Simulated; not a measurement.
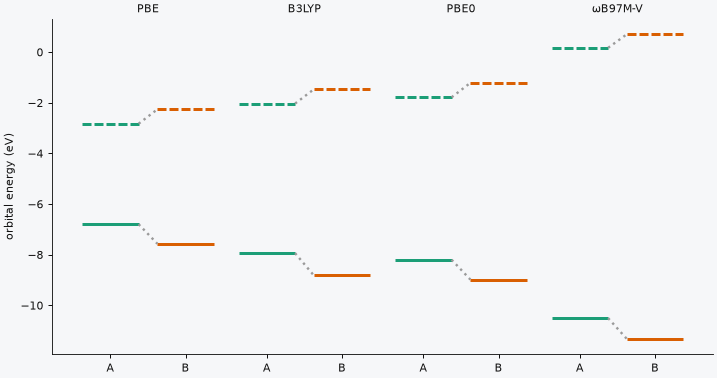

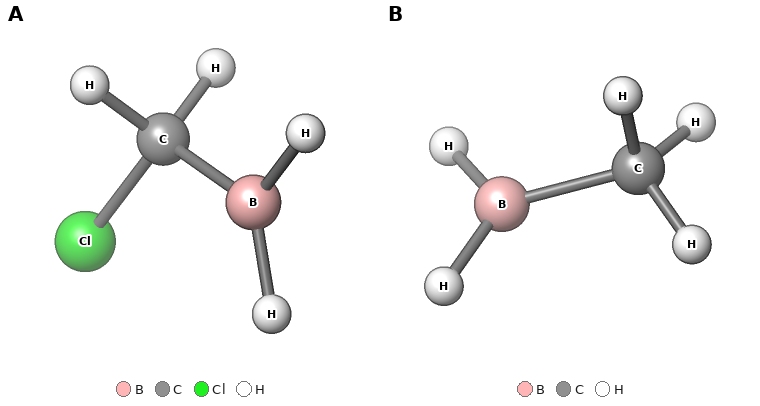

One change: A, CH₄BCl (SMILES BCCl), becomes B, CH₅B (SMILES BC). Cl on C is replaced by H. HOMO (solid) and LUMO (dashed) computed in def2-TZVPP at PBE0-D4/def2-TZVP geometries, both minima by their frequencies, gas phase. Empty levels above zero depend strongly on the basis.

**What does the change do to HOMO and LUMO?**

PBE: the HOMO falls by 0.77 eV, the LUMO rises by 0.57 eV, and the separation goes from 3.97 to 5.31 eV. B3LYP: the HOMO falls by 0.88 eV, the LUMO rises by 0.56 eV, and the separation goes from 5.91 to 7.35 eV. PBE0: the HOMO falls by 0.78 eV, the LUMO rises by 0.57 eV, and the separation goes from 6.41 to 7.77 eV. ωB97M-V: the HOMO falls by 0.82 eV, the LUMO rises by 0.54 eV, and the separation goes from 10.67 to 12.04 eV.

**Do the functionals agree on the effect?**

They agree on the direction for both levels; the HOMO shift lies between −0.88 and −0.77 eV and the LUMO shift between 0.54 and 0.57 eV, while the separations themselves differ by up to 6.7 eV between functionals.
